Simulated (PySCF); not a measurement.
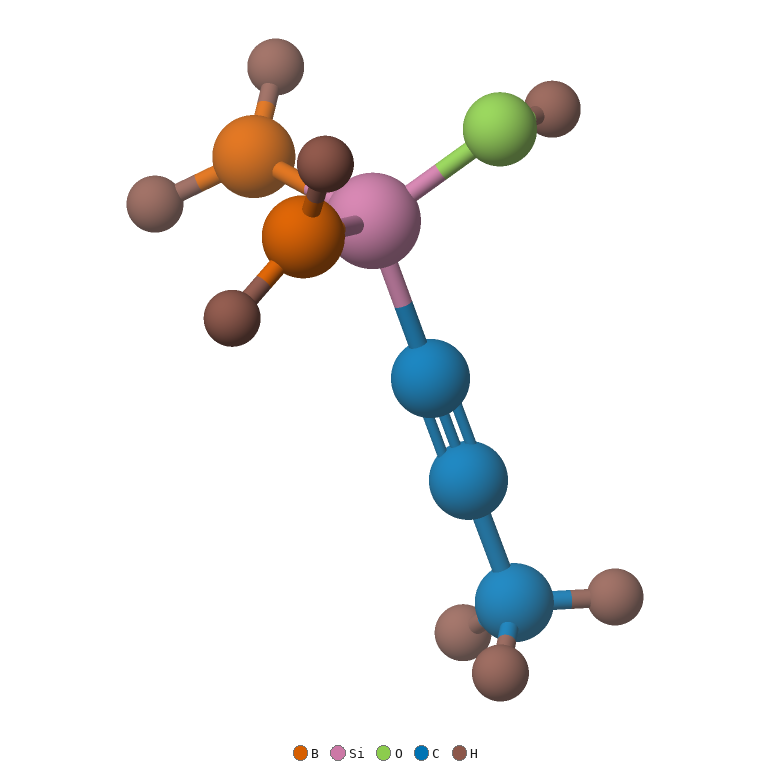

Rendered structure (ball-and-stick style). Double and triple bonds are drawn as two and three sticks.

The geometry was computed by an optimisation with GFN2-xTB. No frequency run is at hand to confirm it as a minimum.

Describe the molecule.

The molecule is C3H8B2OSi. Its SMILES string is `B[Si](B)(O)C#CC`. It has no ring. Among its groups: alkyne, Si–O bond, B–H bond. The point group is C1. Coordination: 2 B trigonal planar; 1 Si tetrahedral; 1 O bent; 2 C linear; 1 C tetrahedral.

The parts below concern this one geometry. Atoms keep their numbers from picture to picture.

**Electronic properties**

No frequency run is at hand to confirm it as a minimum. Method: B3LYP/pcJ-1, gas phase (PySCF 2.14.0).

What is the dipole moment?

Answer. 1.93 D.

**Spin–spin coupling**

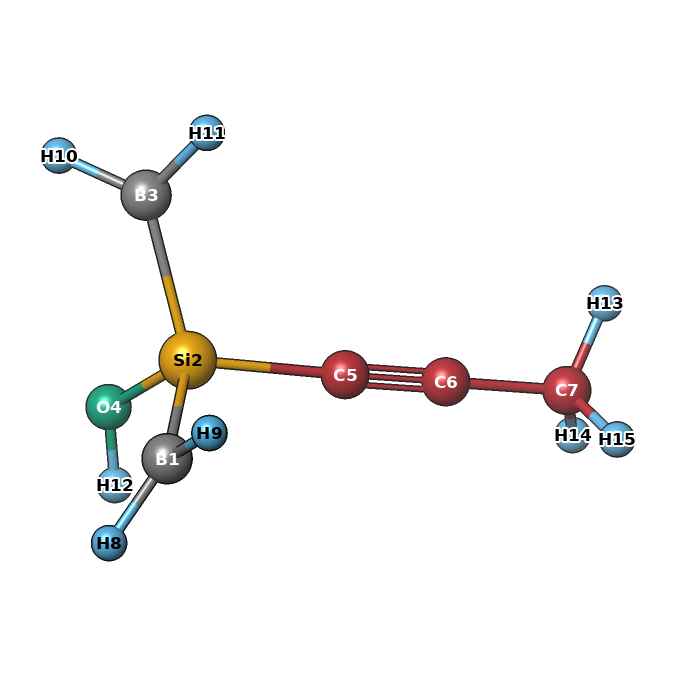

No frequency run is at hand to confirm it as a minimum. Method: B3LYP/pcJ-1 indirect spin-spin coupling, non-relativistic, gas phase (PySCF 2.14.0). Isotopes: 11B, 13C, 1H, 17O, 29Si.

Give the spin–spin coupling constants of these pairs, with the number of bonds between them: B1/Si2, Si2/C5, B1/O4, B1/B3, B1/C5, Si2/C6, Si2/H10, B3/C5, B1/H11, Si2/C7, B3/C6, B3/H9, B3/H12.

```json
{"pair": "B1, Si2", "bonds apart": "1", "J (Hz)": "−85.1"}
{"pair": "Si2, C5", "bonds apart": "1", "J (Hz)": "−74.2"}
{"pair": "B1, O4", "bonds apart": "2", "J (Hz)": "−2.4"}
{"pair": "B1, B3", "bonds apart": "2", "J (Hz)": "10.8"}
{"pair": "B1, C5", "bonds apart": "2", "J (Hz)": "4.3"}
{"pair": "Si2, C6", "bonds apart": "2", "J (Hz)": "−15.2"}
{"pair": "Si2, H10", "bonds apart": "2", "J (Hz)": "−5.9"}
{"pair": "B3, C5", "bonds apart": "2", "J (Hz)": "3.3"}
{"pair": "B1, H11", "bonds apart": "3", "J (Hz)": "−0.7"}
{"pair": "Si2, C7", "bonds apart": "3", "J (Hz)": "−1.5"}
{"pair": "B3, C6", "bonds apart": "3", "J (Hz)": "1.9"}
{"pair": "B3, H9", "bonds apart": "3", "J (Hz)": "−1.1"}
{"pair": "B3, H12", "bonds apart": "3", "J (Hz)": "6.6"}
```

**Quadrupole coupling**

No frequency run is at hand to confirm it as a minimum. Electric field gradients from the ground-state density, B3LYP/pcJ-1 (PySCF 2.14.0), non-relativistic apart from any core potentials.

Give the largest field-gradient component, the quadrupole coupling constant and the asymmetry for 11B at B1 (Q = 40.59 mb), 11B at B3 (Q = 40.59 mb), 17O at O4 (Q = −25.6 mb), 2H at H8 (Q = 2.86 mb), 2H at H9 (Q = 2.86 mb).

```
atom  V_zz (a.u.)  e²qQ/h (MHz)     η
  B1        0.658          6.28  0.03
  B3        0.662          6.31  0.02
  O4        1.551         −9.33  0.49
  H8        0.234         0.157  0.17
  H9        0.234         0.158  0.17
```

The geometry is semi-empirical. Around B, Si such bond lengths and angles can be off by a tenth of an ångström or more and by several degrees, and values that hang on the shape move with them.

The B3LYP/pcJ-1 indirect spin-spin coupling run behind this (15 atoms in its input) took 67 s of wall time on one thread of Arm Neoverse V2, with a peak memory of 1.1 GiB. The host was shared with other jobs.
